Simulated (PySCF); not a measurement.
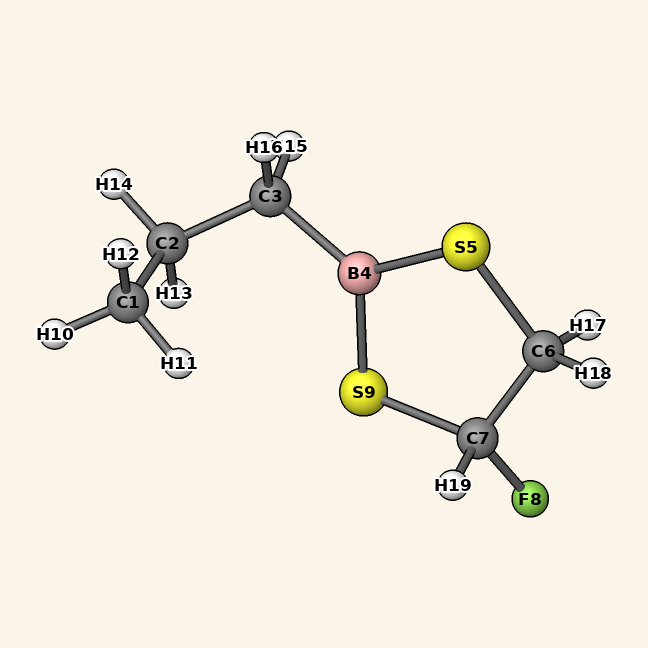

The questions are on isotropic NMR shieldings of the H atoms. Computed geometry: GFN2-xTB optimisation. No frequency run is at hand to confirm it as a minimum. Properties computed with GIAO PBE0/pcSseg-1 NMR shielding, non-relativistic, gas phase (PySCF 2.14.0).

Question: Which H atom is the most shielded (lowest chemical shift)?

Answer: H12 (31.09 ppm).

Question: Which H atom is the least shielded (highest chemical shift)?

Answer: H19 (24.88 ppm).

Question: How wide is the range of H shifts?

Answer: 6.21 ppm.

Give the isotropic NMR shieldings of the H atoms atom by atom.

```
atom  σ (ppm)
 H10    30.59
 H11    30.58
 H12    31.09
 H13    30.11
 H14    30.02
 H15    30.10
 H16    30.36
 H17    28.27
 H18    28.37
 H19    24.88
```

The geometry is semi-empirical. Around B such bond lengths and angles can be off by a tenth of an ångström or more and by several degrees, and values that hang on the shape move with them.

Timing: the PBE0/pcSseg-1 NMR shielding run behind this (19 atoms in its input) needed 52 s (wall time) on one thread of Arm Neoverse V2, with a peak memory of 1 GiB. The host was shared, so the time is rough.
